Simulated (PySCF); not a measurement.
# NMR shielding calculation, with input and output: C2H8Si2

The run: NMR shielding calculation of C2H8Si2, SMILES C1[SiH2]C[SiH2]1. Method and program: GIAO CAM-B3LYP/cc-pVTZ NMR shielding, non-relativistic, gas phase (PySCF 2.14.0).

The geometry comes from this level: GFN2-xTB. It belongs to a series of runs on one base structure; here: CAM-B3LYP/cc-pVTZ; grid level 1; aux def2-universal-jkfit. Figures and captions count atoms from 1; the log counts them from 0 in places.

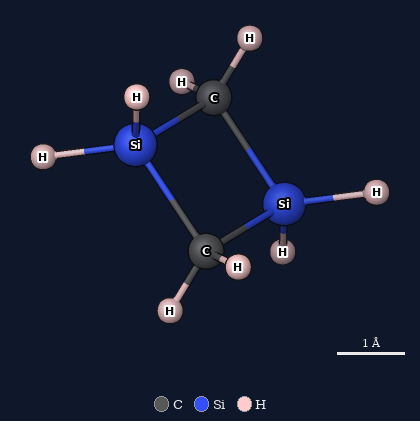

Figure 1. The structure (ball-and-stick view, seen at a tilt).

### Summary

```csv
quantity,value
outcome,converged
total energy,−660.015486 hartree
HOMO,−9.15 eV
LUMO,0.92 eV
dipole moment,0.00 D
"isotropic shielding, C",192.4 ppm
"isotropic shielding, Si",375.8 ppm
"isotropic shielding, H",26.9 to 31.2 ppm
hardware,"1 CPU thread, shared host"
wall time,19 s
peak memory,1 GiB
```

### Notes

Settings chosen away from the usual ones: CAM-B3LYP/cc-pVTZ; grid level 1; aux def2-universal-jkfit.

### Input
```
{"job": {"kind": "nmr", "xc": "CAM-B3LYP", "basis": "cc-pVTZ", "pop": false, "scf": {"aux": "def2-universal-jkfit"}, "grid": 1}, "charge": 0, "multiplicity": 1}
C      0.256101     0.375446     1.245991
Si     1.345377    -0.263091    -0.199378
C     -0.256482    -0.377069    -1.249850
Si    -1.345399     0.264032     0.194298
H      0.503938     1.377460     1.587413
H      0.260989    -0.258203     2.129580
H      2.329497     0.703612    -0.693348
H      2.004189    -1.548005     0.051993
H     -0.263284     0.254297    -2.134912
H     -0.501715    -1.380954    -1.587753
H     -1.998969     1.550872    -0.058674
H     -2.333043    -0.699082     0.688612
```

The first line tells a small driver script what to run in PySCF; the rest is the geometry in Å.

Launched with:
```bash
OMP_NUM_THREADS=1 python <driver script> task.json out
```

### Output
```
final grid: 42960 points
cycle   1  E = -659.9689592170  dE =  1.817e-01  |g| = 4.354e-01  |ddm| = 6.362e+00
cycle   2  E = -659.9708090683  dE = -1.850e-03  |g| = 4.215e-01  |ddm| = 1.373e+00
cycle   3  E = -660.0151295779  dE = -4.432e-02  |g| = 3.364e-02  |ddm| = 7.030e-01
cycle   4  E = -660.0154514086  dE = -3.218e-04  |g| = 1.239e-02  |ddm| = 7.266e-02
cycle   5  E = -660.0154860515  dE = -3.464e-05  |g| = 1.018e-03  |ddm| = 2.364e-02
cycle   6  E = -660.0154864581  dE = -4.067e-07  |g| = 2.671e-04  |ddm| = 2.979e-03
cycle   7  E = -660.0154864804  dE = -2.229e-08  |g| = 3.449e-05  |ddm| = 7.215e-04
cycle   8  E = -660.0154864812  dE = -7.351e-10  |g| = 7.930e-06  |ddm| = 1.346e-04
converged SCF energy = -660.0154864812

GIAO shielding tensors (ppm)
atom      isotropic    diamagn.    paramagn.     s11        s22        s33       span
  0 C      192.446     238.957     -46.510    168.768    202.548    206.023     37.256
  1 Si     375.755     888.394    -512.638    352.301    352.789    422.176     69.875
  2 C      192.475     238.953     -46.478    168.805    202.529    206.092     37.287
  3 Si     375.785     888.396    -512.611    352.297    352.928    422.130     69.833
  4 H       31.203      29.329       1.874     27.742     28.002     37.863     10.121
  5 H       31.201      29.328       1.873     27.740     28.003     37.860     10.120
  6 H       26.906      29.608      -2.702     24.150     24.926     31.641      7.491
  7 H       26.901      29.595      -2.695     24.139     24.918     31.645      7.506
  8 H       31.205      29.324       1.882     27.737     28.001     37.878     10.141
  9 H       31.200      29.326       1.874     27.742     28.010     37.847     10.104
 10 H       26.905      29.603      -2.698     24.147     24.925     31.643      7.497
 11 H       26.903      29.601      -2.698     24.141     24.922     31.647      7.506
```

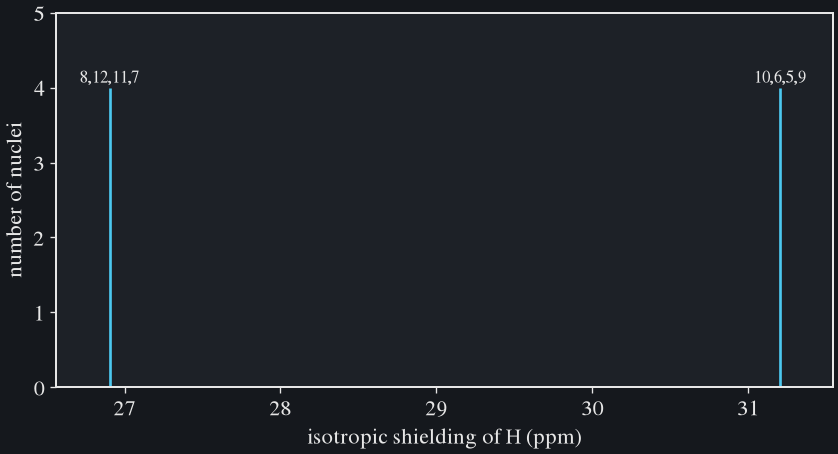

Figure 2. Isotropic shieldings of the hydrogen nuclei in this fixed geometry, labelled by atom number; shielding grows to the right, so chemical shift grows to the left. The least shielded is H8 (26.9 ppm), the most shielded H9 (31.2 ppm).

Hardware: one thread of Intel Xeon Platinum 8488C. The machine was shared with other jobs.
